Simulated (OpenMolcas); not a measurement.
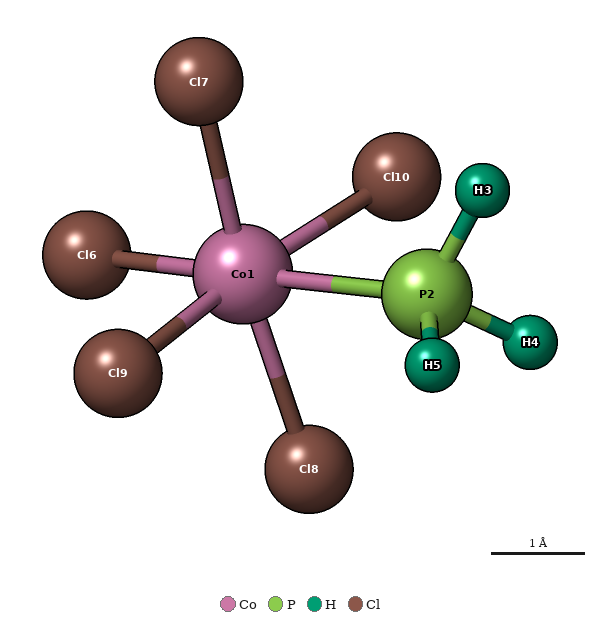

Figure 1. The input geometry (ball-and-stick view, seen at a tilt; atoms are numbered from 1 in the order of the input). Sticks mark near contacts.

# CoPH3Cl5 (charge −2): single-point calculation (part 1 of 2)

- system: CoPH3Cl5, charge −2, multiplicity 5
- method: NEVPT2/ANO-R1, sfX2C (OpenMolcas 26.06)

The geometry comes from this level: GFN2-xTB.

Input file:
```
* Cl5CoH3P NEVPT2
&gateway
coord = mol.xyz
basis = ANO-R1
group = NoSym
ricd
&seward
&rasscf
fileorb = $CurrDir/step2.RasOrb
spin = 5
nactel = 12 0 0
inactive = 60
ras2 = 8
orblisting = Nothing
orbappear = Compact
&caspt2
sc-nevpt2
```

File mol.xyz:
```
10

Co     0.032550     0.072280    -1.051110
P      0.000170     0.003440     1.469360
H      1.066690    -0.528380     2.162590
H     -0.968840    -0.820710     1.997930
H     -0.221700     1.082150     2.302790
Cl    -0.052220    -0.092380    -3.393500
Cl     2.395840     0.053540    -0.972990
Cl    -2.332800     0.088800    -0.820280
Cl     0.048430     2.423050    -0.999590
Cl     0.031880    -2.281790    -0.695210
```

Machine: 1 thread of Arm Neoverse V1, 24 GiB of memory available, shared host.

Launched with:
```bash
export MOLCAS_MEM=1860
pymolcas step10.input > step10.log
```

Log:
```
--- Start Module: gateway ---

                                              &GATEWAY

                       available to each process: 1.9 GB of memory, 1 thread

++    Symmetry information:
      ---------------------

                    Character Table for C1

                             E
                    a        1  x, y, xy, Rz, z, xz, Ry, yz, Rx, I
--

++    Basis set information:
      ----------------------

      Basis set label: CO.ANO-R...5S3P2D1F.

      Electronic valence basis set:
      ------------------
      Associated Effective Charge  27.000000 au
      Associated Actual Charge     27.000000 au
      Nuclear Model: Finite nucleus - Gaussian distribution
        Gaussian exponent, Xi/bohr**(-2):  2.87167E+08

      Shell  nPrim  nBasis  Cartesian Spherical Contaminant
         s      20       5        X
         p      12       3        X
         d       9       2                 X
         f       5       1                 X

      Basis set label: P.ANO-R...4S3P1D.

      Electronic valence basis set:
      ------------------
      Associated Effective Charge  15.000000 au
      Associated Actual Charge     15.000000 au
      Nuclear Model: Finite nucleus - Gaussian distribution
        Gaussian exponent, Xi/bohr**(-2):  4.11175E+08

      Shell  nPrim  nBasis  Cartesian Spherical Contaminant
         s      16       4        X
         p      11       3        X
         d       7       1                 X

      Basis set label: H.ANO-R...2S1P.

      Electronic valence basis set:
      ------------------
      Associated Effective Charge   1.000000 au
      Associated Actual Charge      1.000000 au
      Nuclear Model: Finite nucleus - Gaussian distribution
        Gaussian exponent, Xi/bohr**(-2):  2.12482E+09

      Shell  nPrim  nBasis  Cartesian Spherical Contaminant
         s       7       2        X
         p       4       1        X

      Basis set label: CL.ANO-R...4S3P1D.

      Electronic valence basis set:
      ------------------
      Associated Effective Charge  17.000000 au
      Associated Actual Charge     17.000000 au
      Nuclear Model: Finite nucleus - Gaussian distribution
        Gaussian exponent, Xi/bohr**(-2):  3.84638E+08

      Shell  nPrim  nBasis  Cartesian Spherical Contaminant
         s      17       4        X
         p      11       3        X
         d       7       1                 X
--

++    Molecular structure info:
      -------------------------

                    ************************************************
                    **** Cartesian Coordinates / bohr, angstrom ****
                    ************************************************

     Center  Label                x              y              z                     x              y              z
        1      CO1              0.061511       0.136589      -1.986310              0.032550       0.072280      -1.051110
        2      P2               0.000321       0.006501       2.776688              0.000170       0.003440       1.469360
        3      H3               2.015752      -0.998493       4.086703              1.066690      -0.528380       2.162590
        4      H4              -1.830842      -1.550917       3.775541             -0.968840      -0.820710       1.997930
        5      H5              -0.418952       2.044967       4.351642             -0.221700       1.082150       2.302790
        6      CL6             -0.098681      -0.174573      -6.412786             -0.052220      -0.092380      -3.393500
        7      CL7              4.527481       0.101176      -1.838685              2.395840       0.053540      -0.972990
        8      CL8             -4.408353       0.167808      -1.550105             -2.332800       0.088800      -0.820280
        9      CL9              0.091519       4.578901      -1.888951              0.048430       2.423050      -0.999590
       10      CL10             0.060244      -4.311958      -1.313756              0.031880      -2.281790      -0.695210

                    ***************************************
                    *    InterNuclear Distances / bohr    *
                    ***************************************

               1 CO1           2 P2            3 H3            4 H4            5 H5            6 CL6
    1 CO1      0.000000
    2 P2       4.765167        0.000000
    3 H3       6.479889        2.605401        0.000000
    4 H4       6.295046        2.603155        3.898497        0.000000
    5 H5       6.636444        2.609908        3.906486        3.905856        0.000000
    6 CL6      4.440289        9.191791       10.741924       10.425771       10.995537        0.000000
    7 CL7      4.468550        6.465741        6.529033        8.641598        8.158779        6.511514
    8 CL8      4.491206        6.179285        8.625716        6.161175        7.366795        6.506624
    9 CL9      4.443480        6.533250        8.397526        8.564847        6.754733        6.564813
   10 CL10     4.499101        5.948480        6.630838        6.091018        8.528592        6.568357

               7 CL7           8 CL8           9 CL9          10 CL10
    7 CL7      0.000000
    8 CL8      8.940741        0.000000
    9 CL9      6.303198        6.310421        0.000000
   10 CL10     6.301389        6.331866        8.909501        0.000000

                    *******************************************
                    *    InterNuclear Distances / angstrom    *
                    *******************************************

               1 CO1           2 P2            3 H3            4 H4            5 H5            6 CL6
    1 CO1      0.000000
    2 P2       2.521618        0.000000
    3 H3       3.429009        1.378719        0.000000
    4 H4       3.331195        1.377530        2.062996        0.000000
    5 H5       3.511855        1.381104        2.067223        2.066890        0.000000
    6 CL6      2.349700        4.864086        5.684381        5.517080        5.818588        0.000000
    7 CL7      2.364655        3.421523        3.455016        4.572937        4.317440        3.445745
    8 CL8      2.376644        3.269937        4.564532        3.260353        3.898340        3.443157
    9 CL9      2.351388        3.457247        4.443779        4.532322        3.574451        3.473949
   10 CL10     2.380821        3.147800        3.508889        3.223228        4.513136        3.475825

               7 CL7           8 CL8           9 CL9          10 CL10
    7 CL7      0.000000
    8 CL8      4.731237        0.000000
    9 CL9      3.335509        3.339331        0.000000
   10 CL10     3.334552        3.350679        4.714705        0.000000

                    **************************************
                    *    Valence Bond Angles / degree    *
                    **************************************
                          Atom centers                 Phi
                      3 H3       2 P2       4 H4        96.92
                      3 H3       2 P2       5 H5        97.01
                      4 H4       2 P2       5 H5        97.05
--

            Nuclear Potential Energy           1276.56490549 au

--- Stop Module: gateway /rc=_RC_ALL_IS_WELL_ ---
--- Module gateway spent 2 seconds ---

--- Start Module: seward ---

                                              &SEWARD

                       available to each process: 1.9 GB of memory, 1 thread

               SEWARD will generate:
                  Multipole Moment integrals up to order  2
                  Kinetic Energy integrals
                  Nuclear Attraction integrals (finite nuclei - Gaussian type)
                  One-Electron Hamiltonian integrals
                  Velocity integrals
                  Relativistic X2C integrals
                  Orbital angular momentum around (  0.0352   0.0761  -1.7682 )
                  Velocity quadrupole around (  0.0352   0.0761  -1.7682 )
                  Atomic mean-field integrals
                  RI decomposed two-electron repulsion integrals stored Cholesky style
                   - acCD auxiliary basis
                   - CD Threshold:   1.00E-04

                   Integrals are discarded if absolute value <: 1.00E-14
                   Integral cutoff threshold is set to       <: 1.00E-16

            Nuclear Potential Energy           1276.56490549 au

      Basis set specifications :
      Symmetry species         a
      Basis functions          154

--- Stop Module: seward /rc=_RC_ALL_IS_WELL_ ---
--- Module seward spent 14 seconds ---

--- Start Module: rasscf ---

                                              &RASSCF

                       available to each process: 1.9 GB of memory, 1 thread

      Header of the ONEINT file:
      --------------------------

      OrdInt status: non-squared

      Cartesian coordinates in angstrom:
      -----------------------------------------------------
      No.  Label        X            Y            Z
      -----------------------------------------------------
       1   CO1        0.03255000   0.07228000  -1.05111000
       2   P2         0.00017000   0.00344000   1.46936000
       3   H3         1.06669000  -0.52838000   2.16259000
       4   H4        -0.96884000  -0.82071000   1.99793000
       5   H5        -0.22170000   1.08215000   2.30279000
       6   CL6       -0.05222000  -0.09238000  -3.39350000
       7   CL7        2.39584000   0.05354000  -0.97299000
       8   CL8       -2.33280000   0.08880000  -0.82028000
       9   CL9        0.04843000   2.42305000  -0.99959000
      10   CL10       0.03188000  -2.28179000  -0.69521000
      -----------------------------------------------------
      Nuclear repulsion energy = 1276.56490549

++    Wave function specifications:
      -----------------------------

      Number of closed shell electrons         120
      Number of electrons in active shells      12
      Max number of holes in RAS1 space          0
      Max nr of electrons in RAS3 space          0
      Number of inactive orbitals               60
      Number of active orbitals                  8
      Number of secondary orbitals              86
      Spin quantum number                      2.0
      State symmetry                             1
--

++    Orbital specifications:
      -----------------------

      Symmetry species                           1
                                                 a
      Frozen orbitals                            0
      Inactive orbitals                         60
      Active orbitals                            8
      RAS1 orbitals                              0
      RAS2 orbitals                              8
      RAS3 orbitals                              0
      Secondary orbitals                        86
      Deleted orbitals                           0
      Number of basis functions                154
--

++    CI expansion specifications:
      ----------------------------

      Number of CSFs                            70
      Number of determinants                    70
      Number of root(s) required                 1
      Root chosen for geometry opt.              1
      CI root used                               1

      highest root included in the CI            1
      max. size of the explicit Hamiltonian     70
--

++    Optimization specifications:
      ----------------------------

      RASSCF algorithm: LK RI/DF
      Maximum number of macro iterations       200
      Maximum number of SX iterations          100
      Threshold for RASSCF energy            1.000E-08
      Threshold for max MO rotation          1.000E-01
      Threshold for max BLB element          1.000E-04
      Level shift parameter                  5.000E-01
      Make Quasi-Newton update
--

      The MO-coefficients are taken from the file:
      step2.RasOrb
      Title: RASSCF average (pseudo-natural) orbitals

      Total molecular charge   -2.00

      ************************************************************************************************************************
      *                                            Wave function control section                                             *
      ************************************************************************************************************************

                                         RASSCF iterations: Energy and convergence statistics
                                         ----------------------------------------------------

          iter iter root      energy       change     param      element    value   shift minimum  type update hh:mm:ss
 Nr of preliminary CI iterations:   1
      Total energies have been shifted. Add                -4000.00 au
        1   1   12    1   -39.96362090    0.00E+00   2.84E-02   37 152 1  5.63E-02*  0.51   0.00    SX    NO    0:00:03
        2   1   11    1   -39.96512914   -1.51E-03*  2.61E-02   37 152 1  7.34E-03*  0.51   0.00    SX    NO    0:00:01
        3   1   10    1   -39.96533468   -2.06E-04*  2.35E-02   66 137 1  3.97E-03*  0.51   0.00    SX    NO    0:00:01
        4   1   10    1   -39.96539414   -5.95E-05* -2.12E-02   66 137 1  1.25E-03*  0.51   0.00    SX    NO    0:00:01
        5   1   10    1   -39.96541868   -2.45E-05* -6.60E-02   66 137 1  8.79E-04*  0.51   2.50    QN   YES    0:00:01
        6   1   10    1   -39.96545260   -3.39E-05* -3.31E-02   66 137 1 -1.09E-03*  0.51   1.15    QN   YES    0:00:01
        7   1   11    1   -39.96546220   -9.59E-06* -6.26E-02   66 137 1 -7.64E-04*  0.51   2.50    QN   YES    0:00:01
        8   1   11    1   -39.96547502   -1.28E-05*  2.48E-02   61 139 1 -5.26E-04*  0.51   1.34    QN   YES    0:00:01
        9   1   10    1   -39.96547963   -4.61E-06* -1.19E-02   37 150 1 -6.44E-04*  0.51   1.52    QN   YES    0:00:01
       10   1    7    1   -39.96548142   -1.79E-06* -3.10E-03   66 137 1  2.26E-04*  0.51   1.43    QN   YES    0:00:01
       11   1   10    1   -39.96548258   -1.16E-06* -7.27E-03   52  65 1  2.18E-04*  0.51   2.03    QN   YES    0:00:01
       12   1   10    1   -39.96548472   -2.14E-06* -1.34E-02   37 150 1  3.99E-04*  0.51   1.64    QN   YES    0:00:01
       13   1   11    1   -39.96548832   -3.60E-06* -4.93E-02   39 148 1 -5.88E-04*  0.51   2.00    QN   YES    0:00:01
       14   1   17    1   -39.96549912   -1.08E-05* -3.40E-02   39 148 1 -1.69E-03*  0.51   1.09    QN   YES    0:00:01
       15   1   17    1   -39.96550971   -1.06E-05*  9.50E-02   66 137 1 -1.34E-03*  0.52   1.95    QN   YES    0:00:01
       16   1   14    1   -39.96554199   -3.23E-05* -5.02E-02   38 151 1  1.50E-03*  0.52   1.28    QN   YES    0:00:01
       17   1   17    1   -39.96557807   -3.61E-05* -6.13E-02   38 151 1 -1.81E-03*  0.52   2.50    LS   YES    0:00:01
       18   1   17    1   -39.96559184   -1.38E-05* -2.23E-02   38 151 1 -3.72E-03*  0.52   0.92    QN   YES    0:00:01
       19   1   17    1   -39.96560962   -1.78E-05* -3.02E-02   37 150 1 -2.08E-03*  0.52   2.50    LS   YES    0:00:01
       20   1   11    1   -39.96562252   -1.29E-05*  4.44E-02   66 137 1  6.29E-04*  0.52   1.42    QN   YES    0:00:01
       21   1   14    1   -39.96563232   -9.80E-06*  4.67E-02   66 137 1  5.25E-04*  0.52   2.22    LS   YES    0:00:01
       22   1   15    1   -39.96563689   -4.56E-06* -4.13E-02   38 151 1  1.35E-03*  0.52   1.30    QN   YES    0:00:01
       23   1   15    1   -39.96564223   -5.35E-06* -5.26E-02   38 151 1  1.42E-03*  0.52   2.50    LS   YES    0:00:01
       24   1   11    1   -39.96564630   -4.07E-06* -6.56E-02   37 150 1  1.51E-03*  0.52   1.88    QN   YES    0:00:01
       25   1   11    1   -39.96565100   -4.69E-06* -6.53E-02   39 148 1 -1.06E-03*  0.52   2.22    LS   YES    0:00:01
       26   1   11    1   -39.96565331   -2.32E-06*  6.07E-02   39 148 1 -8.18E-04*  0.52   1.40    QN   YES    0:00:01
       27   1   11    1   -39.96565654   -3.23E-06*  1.05E-01*  61 137 1 -4.73E-04*  0.52   1.89    QN   YES    0:00:01
       28   1   11    1   -39.96566130   -4.76E-06*  6.99E-02   62 137 1 -4.30E-04*  0.51   1.37    QN   YES    0:00:01
       29   1   11    1   -39.96566360   -2.30E-06*  5.58E-02   38 151 1  2.81E-04*  0.51   1.34    QN   YES    0:00:01
       30   1   11    1   -39.96566539   -1.79E-06* -8.83E-03   17  91 1  1.90E-04*  0.51   1.11    QN   YES    0:00:01
       31   1   11    1   -39.96566634   -9.50E-07*  4.60E-02   38 151 1  5.80E-04*  0.51   1.39    QN   YES    0:00:01
       32   1   10    1   -39.96566747   -1.13E-06*  4.10E-02   38 151 1 -1.88E-03*  0.51   0.69    QN   YES    0:00:01
       33   1   10    1   -39.96566809   -6.20E-07*  9.59E-04   37 150 1  2.08E-03*  0.51   0.58    SX   YES    0:00:01
       34   1   10    1   -39.96566862   -5.29E-07* -4.76E-03   37 150 1 -9.60E-04*  0.51   0.62    QN   YES    0:00:01
       35   1   10    1   -39.96566926   -6.33E-07* -6.98E-03   37 150 1 -2.37E-04*  0.51   2.50    LS   YES    0:00:01
       36   1   10    1   -39.96566975   -4.98E-07*  6.58E-03   62 137 1  3.20E-04*  0.51   2.50    QN   YES    0:00:01
       37   1   10    1   -39.96567099   -1.24E-06*  5.04E-02   37 150 1  6.42E-04*  0.51   2.50    QN   YES    0:00:01
       38   1   16    1   -39.96568214   -1.11E-05*  1.37E-01*  37 150 1  1.19E-03*  0.51   2.50    QN   YES    0:00:01
       39   1   20    1   -39.96571141   -2.93E-05*  2.43E-01*  37 150 1  3.66E-03*  0.51   2.50    QN   YES    0:00:01
       40   1   22    1   -39.96571776   -6.35E-06*  1.20E-01*  37 150 1  7.65E-03*  0.51   0.62    QN   YES    0:00:01
       41   1   22    1   -39.96574918   -3.14E-05* -7.99E-02   37 150 1  8.48E-03*  0.51   1.35    QN   YES    0:00:01
       42   1   22    1   -39.96578104   -3.19E-05* -1.08E-01*  37 150 1  6.84E-03*  0.51   2.50    QN   YES    0:00:01
       43   1   22    1   -39.96590335   -1.22E-04* -2.44E-01*  56  69 1 -3.28E-03*  0.52   2.14    QN   YES    0:00:01
       44   1   21    1   -39.96613520   -2.32E-04* -2.13E-01*  56  69 1 -3.54E-03*  0.52   1.43    QN   YES    0:00:01
       45   1   20    1   -39.96626153   -1.26E-04* -9.74E-02   37 150 1 -4.44E-03*  0.52   1.01    QN   YES    0:00:01
       46   1   20    1   -39.96637436   -1.13E-04* -1.13E-01*  37 150 1 -4.96E-03*  0.52   1.67    QN   YES    0:00:01
       47   1   20    1   -39.96645398   -7.96E-05*  8.42E-02   37 150 1 -5.20E-03*  0.52   1.10    QN   YES    0:00:01
       48   1   20    1   -39.96650649   -5.25E-05*  3.77E-02   38 151 1 -5.42E-03*  0.52   1.47    QN   YES    0:00:01
       49   1   20    1   -39.96654754   -4.11E-05* -1.75E-02   38 151 1 -8.33E-04*  0.52   1.16    QN   YES    0:00:01
       50   1   19    1   -39.96655918   -1.16E-05* -1.68E-02   38 151 1 -8.54E-04*  0.52   1.18    QN   YES    0:00:01
```

Cost: the OpenMolcas run behind this (10 atoms in its input) took 3.2 min on one thread of Arm Neoverse V1. The machine was shared with other jobs.
